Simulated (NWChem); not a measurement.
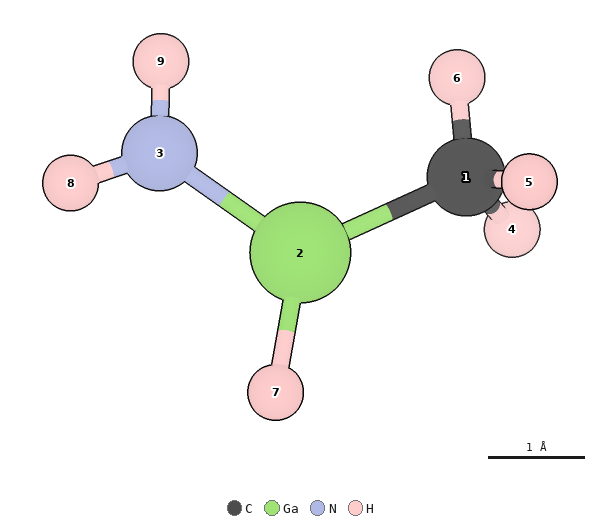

*The structure (ball-and-stick view, seen at a tilt; atoms are numbered from 1 in the order of the input). Sticks mark near contacts.*

Bond lengths as drawn: C–Ga 1.96 Å, C–H 1.09 Å, Ga–H 1.57 Å, Ga–N 1.82 Å and H–N 1.01 Å.

Run report: CH6GaN (charge +1), single-point calculation (part 1 of 4)

System: CH6GaN, charge +1, multiplicity 2.
Method: MP2/6-31G*, UHF (NWChem 7.3.0).

The geometry is that of the parent species in another charge or spin state. The geometry comes from this level: PBE0-D4/def2-TZVP.

**Log**
```
Northwest Computational Chemistry Package (NWChem) 7.3.0
             --------------------------------------------------------

           Job information
           ---------------

    nwchem branch   = 7.3.0
    use scalapack   = T
    input           = test.nw
    prefix          = test.
    data base       = ./test.db
    status          = startup
    nproc           =        1

           Memory information
           ------------------

    heap     =     72089594 doubles =      550.0 Mbytes
    stack    =     72089599 doubles =      550.0 Mbytes
    global   =    144179200 doubles =     1100.0 Mbytes (distinct from heap & stack)
    total    =    288358393 doubles =     2200.0 Mbytes
    verify   = yes
    hardfail = no

           Directory information
           ---------------------

  0 permanent = .
  0 scratch   = .

                                NWChem Input Module
                                -------------------

                                      CH6GaN
                                      ------

                             Geometry "geometry" -> ""
                             -------------------------

 Output coordinates in a.u. (scale by  1.000000000 to convert to a.u.)

  No.       Tag          Charge          X              Y              Z
 ---- ---------------- ---------- -------------- -------------- --------------
    1 C                    6.0000    -0.52742256     1.78522427    -2.12556394
    2 Ga                  31.0000     0.97018539    -1.00514533    -0.19728741
    3 N                    7.0000    -0.12887932    -1.52614282     3.01751468
    4 H                    1.0000    -1.42863295     1.07393136    -3.84200218
    5 H                    1.0000     0.93239087     3.12220550    -2.71289082
    6 H                    1.0000    -1.93942592     2.80340871    -1.02064108
    7 H                    1.0000     3.05738790    -2.87484035    -1.15027629
    8 H                    1.0000     0.52250927    -2.90375316     4.15305110
    9 H                    1.0000    -1.45811268    -0.47488818     3.87809595

      Atomic Mass
      -----------

      C                 12.000000
      Ga                68.925700
      N                 14.003070
      H                  1.007825

 Effective nuclear repulsion energy (a.u.)     188.6306446044

            Nuclear Dipole moment (a.u.)
            ----------------------------
        X                 Y               Z
 ---------------- ---------------- ----------------
    25.6951729800   -30.3850954700     1.5586460900

            XYZ format geometry
            -------------------
     9
 geometry
 C                    -0.27910002     0.94470007    -1.12480008
 Ga                    0.51340004    -0.53190004    -0.10440001
 N                    -0.06820000    -0.80760006     1.59680012
 H                    -0.75600005     0.56830004    -2.03310014
 H                     0.49340004     1.65220012    -1.43560010
 H                    -1.02630007     1.48350011    -0.54010004
 H                     1.61790012    -1.52130011    -0.60870004
 H                     0.27650002    -1.53660011     2.19770016
 H                    -0.77160006    -0.25130002     2.05220015

 ==============================================================================
                                internuclear distances
 ------------------------------------------------------------------------------
       center one      |      center two      | atomic units |       a.u.
 ------------------------------------------------------------------------------
    2 Ga               |   1 C                |     3.70773  |     3.70773
    3 N                |   2 Ga               |     3.43720  |     3.43720
    4 H                |   1 C                |     2.06501  |     2.06501
    5 H                |   1 C                |     2.06483  |     2.06483
    6 H                |   1 C                |     2.06187  |     2.06187
    7 H                |   2 Ga               |     2.95979  |     2.95979
    8 H                |   3 N                |     1.90041  |     1.90041
    9 H                |   3 N                |     1.90068  |     1.90068
 ------------------------------------------------------------------------------
                         number of included internuclear distances:          8
 ==============================================================================

 ==============================================================================
                                 internuclear angles
 ------------------------------------------------------------------------------
        center 1       |       center 2       |       center 3       |  degrees
 ------------------------------------------------------------------------------
    2 Ga               |   1 C                |   4 H                |   110.45
    2 Ga               |   1 C                |   5 H                |   110.47
    2 Ga               |   1 C                |   6 H                |   111.69
    4 H                |   1 C                |   5 H                |   107.17
    4 H                |   1 C                |   6 H                |   108.46
    5 H                |   1 C                |   6 H                |   108.47
    1 C                |   2 Ga               |   3 N                |   118.12
    1 C                |   2 Ga               |   7 H                |   126.36
    3 N                |   2 Ga               |   7 H                |   115.52
    2 Ga               |   3 N                |   8 H                |   124.00
    2 Ga               |   3 N                |   9 H                |   124.28
    8 H                |   3 N                |   9 H                |   111.72
 ------------------------------------------------------------------------------
                            number of included internuclear angles:         12
 ==============================================================================

                      Basis "ao basis" -> "" (spherical)
                      -----
  [basis functions not shown]

 Summary of "ao basis" -> "" (spherical)
 ------------------------------------------------------------------------------
       Tag                 Description            Shells   Functions and Types
 ---------------- ------------------------------  ------  ---------------------
 C                           6-31G*                  6       14   3s2p1d
 Ga                          6-31G*                 12       32   5s4p3d
 N                           6-31G*                  6       14   3s2p1d
 H                           6-31G*                  2        2   2s

                                 NWChem SCF Module
                                 -----------------

                                      CH6GaN

  ao basis        = "ao basis"
  functions       =    72
  atoms           =     9
  alpha electrons =    25
  beta  electrons =    24
  charge          =   1.00
  wavefunction    = UHF
  input vectors   = atomic
  output vectors  = ./test.movecs
  use symmetry    = F
  symmetry adapt  = F

 Summary of "ao basis" -> "ao basis" (spherical)
 ------------------------------------------------------------------------------
       Tag                 Description            Shells   Functions and Types
 ---------------- ------------------------------  ------  ---------------------
 C                           6-31G*                  6       14   3s2p1d
 Ga                          6-31G*                 12       32   5s4p3d
 N                           6-31G*                  6       14   3s2p1d
 H                           6-31G*                  2        2   2s

 Forming initial guess at       0.1s

      Superposition of Atomic Density Guess
      -------------------------------------

 Sum of atomic energies:       -2017.88878585

 Renormalizing density from      50.00 to     49

      Non-variational initial energy
      ------------------------------

 Total energy =   -1994.223114
 1-e energy   =   -3122.291429
 2-e energy   =     939.437670
 HOMO         =      -0.646055
 LUMO         =      -0.277231

 Starting SCF solution at       1.0s

 ----------------------------------------------
         Quadratically convergent UHF

 Convergence threshold     :          1.000E-08
 Maximum no. of iterations :           80
 Integral*density screening:          1.000E-10
 ----------------------------------------------

              iter       energy          gnorm     gmax       time
             ----- ------------------- --------- --------- --------
                 1    -2018.0381833912  2.57D+00  6.19D-01      2.1
                 2    -2018.3585134645  5.48D-01  1.18D-01      3.2
                 3    -2018.4090604936  3.63D-01  7.81D-02      5.4
                 4    -2018.4255129107  1.92D-02  7.60D-03      9.3
                 5    -2018.4261419543  3.75D-03  9.06D-04     18.8
                 6    -2018.4261485644  2.38D-05  1.08D-05     29.2
                 7    -2018.4261485653  5.40D-09  1.39D-09     45.7

       Final UHF  results
       ------------------

         Total SCF energy =  -2018.426148565333
      One electron energy =  -3176.518580512597
      Two electron energy =    969.461787342870
 Nuclear repulsion energy =    188.630644604394

                       Sz =      0.5000
                 Sz(Sz+1) =      0.7500
                      S^2 =      0.7842

        Time for solution =     44.7s

          Final alpha eigenvalues
          -----------------------

              1
    1 -379.0869
    2  -48.4637
    3  -42.7949
    4  -42.7944
    5  -42.7916
    6  -15.7204
    7  -11.5164
    8   -6.6749
    9   -4.7711
   10   -4.7661
   11   -4.7608
   12   -1.4669
   13   -1.4600
   14   -1.4573
   15   -1.4538
   16   -1.4502
   17   -1.2810
   18   -1.2400
   19   -0.8568
   20   -0.8415
   21   -0.8340
   22   -0.8214
   23   -0.7362
   24   -0.6925
   25   -0.5727
   26   -0.1083
   27   -0.0779
   28   -0.0380
   29   -0.0012
   30    0.0361
   31    0.0361
   32    0.0631
   33    0.1235
   34    0.1344
   35    0.1470

          Final beta eigenvalues
          ----------------------

              1
    1 -379.0867
    2  -48.4633
    3  -42.7946
    4  -42.7918
    5  -42.7910
    6  -15.7206
    7  -11.4991
    8   -6.6739
    9   -4.7666
   10   -4.7631
   11   -4.7608
   12   -1.4591
   13   -1.4562
   14   -1.4556
   15   -1.4504
   16   -1.4477
   17   -1.2780
   18   -1.1631
   19   -0.8265
   20   -0.8175
   21   -0.8147
   22   -0.7890
   23   -0.6476
   24   -0.5725
   25   -0.3037
   26   -0.1102
   27   -0.0567
   28   -0.0375
   29    0.0017
   30    0.0464
   31    0.0755
   32    0.0828
   33    0.1260
   34    0.1440
   35    0.1561

                    UHF Final Alpha Molecular Orbital Analysis
                    ------------------------------------------

 Vector   12  Occ=1.000000D+00  E=-1.466922D+00
              MO Center=  4.9D-01, -5.0D-01, -1.3D-01, r^2= 3.1D-01
   Bfn.  Coefficient  Atom+Function         Bfn.  Coefficient  Atom+Function
  ----- ------------  ---------------      ----- ------------  ---------------
    32      0.499036  2 Ga d -2              33      0.424960  2 Ga d -1
    37      0.271925  2 Ga d -2              36      0.233912  2 Ga d  2
    38      0.231187  2 Ga d -1              35      0.192478  2 Ga d  1

 Vector   13  Occ=1.000000D+00  E=-1.459967D+00
              MO Center=  5.0D-01, -5.4D-01, -4.4D-02, r^2= 3.4D-01
   Bfn.  Coefficient  Atom+Function         Bfn.  Coefficient  Atom+Function
  ----- ------------  ---------------      ----- ------------  ---------------
    34      0.587999  2 Ga d  0              33     -0.367964  2 Ga d -1
    39      0.319178  2 Ga d  0              38     -0.199690  2 Ga d -1
    35      0.187442  2 Ga d  1

 Vector   14  Occ=1.000000D+00  E=-1.457310D+00
              MO Center=  5.1D-01, -5.3D-01, -1.0D-01, r^2= 2.3D-01
   Bfn.  Coefficient  Atom+Function         Bfn.  Coefficient  Atom+Function
  ----- ------------  ---------------      ----- ------------  ---------------
    36      0.574296  2 Ga d  2              35     -0.369443  2 Ga d  1
    41      0.311332  2 Ga d  2              34      0.218630  2 Ga d  0
    32     -0.207272  2 Ga d -2              40     -0.199981  2 Ga d  1

 Vector   15  Occ=1.000000D+00  E=-1.453801D+00
              MO Center=  5.1D-01, -5.3D-01, -9.9D-02, r^2= 2.6D-01
   Bfn.  Coefficient  Atom+Function         Bfn.  Coefficient  Atom+Function
  ----- ------------  ---------------      ----- ------------  ---------------
    35     -0.510554  2 Ga d  1              32      0.470278  2 Ga d -2
    40     -0.275720  2 Ga d  1              37      0.254707  2 Ga d -2
    33     -0.225348  2 Ga d -1

 Vector   16  Occ=1.000000D+00  E=-1.450190D+00
              MO Center=  5.1D-01, -5.3D-01, -1.0D-01, r^2= 2.3D-01
   Bfn.  Coefficient  Atom+Function         Bfn.  Coefficient  Atom+Function
  ----- ------------  ---------------      ----- ------------  ---------------
    33      0.422002  2 Ga d -1              36     -0.394046  2 Ga d  2
    34      0.355252  2 Ga d  0              35     -0.280023  2 Ga d  1
    38      0.227285  2 Ga d -1              41     -0.212549  2 Ga d  2
    39      0.191233  2 Ga d  0              32     -0.152065  2 Ga d -2
    40     -0.150632  2 Ga d  1

 Vector   17  Occ=1.000000D+00  E=-1.281001D+00
              MO Center= -8.8D-02, -7.2D-01,  1.5D+00, r^2= 1.3D+00
   Bfn.  Coefficient  Atom+Function         Bfn.  Coefficient  Atom+Function
  ----- ------------  ---------------      ----- ------------  ---------------
    52      0.440570  3 N  s                 48      0.401154  3 N  s
    47     -0.194310  3 N  s

 Vector   18  Occ=1.000000D+00  E=-1.239983D+00
              MO Center= -2.6D-01,  8.5D-01, -9.8D-01, r^2= 1.6D+00
   Bfn.  Coefficient  Atom+Function         Bfn.  Coefficient  Atom+Function
  ----- ------------  ---------------      ----- ------------  ---------------
     2      0.393763  1 C  s                  6      0.382397  1 C  s
     1     -0.195944  1 C  s

 Vector   19  Occ=1.000000D+00  E=-8.567844D-01
              MO Center=  1.9D-01, -5.5D-02, -2.9D-01, r^2= 3.1D+00
   Bfn.  Coefficient  Atom+Function         Bfn.  Coefficient  Atom+Function
  ----- ------------  ---------------      ----- ------------  ---------------
    24      0.538286  2 Ga s                  4      0.265147  1 C  py
    20     -0.247180  2 Ga s                 51      0.201572  3 N  pz
     5     -0.168066  1 C  pz

 Vector   20  Occ=1.000000D+00  E=-8.415369D-01
              MO Center= -3.8D-01,  8.3D-01, -7.1D-01, r^2= 2.5D+00
   Bfn.  Coefficient  Atom+Function         Bfn.  Coefficient  Atom+Function
  ----- ------------  ---------------      ----- ------------  ---------------
     5      0.352308  1 C  pz                 3     -0.250792  1 C  px
    65      0.241971  6 H  s                  9      0.194907  1 C  pz
```

Timing: the NWChem run behind this (9 atoms in its input) took 53 s (wall time) on one thread of Intel Xeon Platinum 8375C (Ice Lake). Command: `nwchem test.nw > test.out`. The host was shared with other jobs.
